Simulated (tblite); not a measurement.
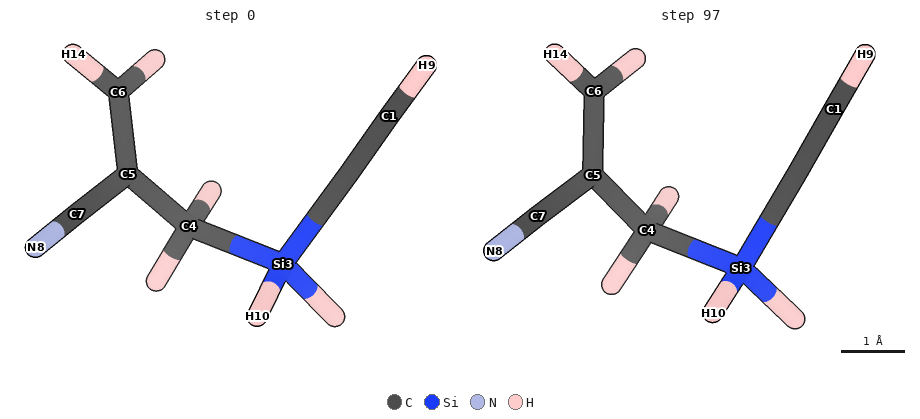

The structure of C₆H₇NSi before (left) and after (right) a relaxation, at one scale.

A stick model, seen face on.

Level of theory: tblite, GFN2-xTB geometry optimisation, gas phase. 

### Describe what moved and what it gained.

The energy falls by 0.160 eV in 97 geometry steps. An H atom moves most after the best rigid fit: 0.43 Å. By element the largest moves are H 0.43 Å, C 0.31 Å, N 0.22 Å, Si 0.08 Å. Some distances before and after: C–Si 1.881 → 1.921 Å, C–C 1.524 → 1.491 Å, H–Si 1.495 → 1.466 Å, C–Si 1.877 → 1.849 Å. Among the angles between lasting bonds that change: C–Si–C 111.7° → 105.8°, H–Si–H 107.5° → 112.8°, C–C–C 121.0° → 124.9°. The run took 0.52 s on 1 thread of Arm Neoverse V2, on a shared host.
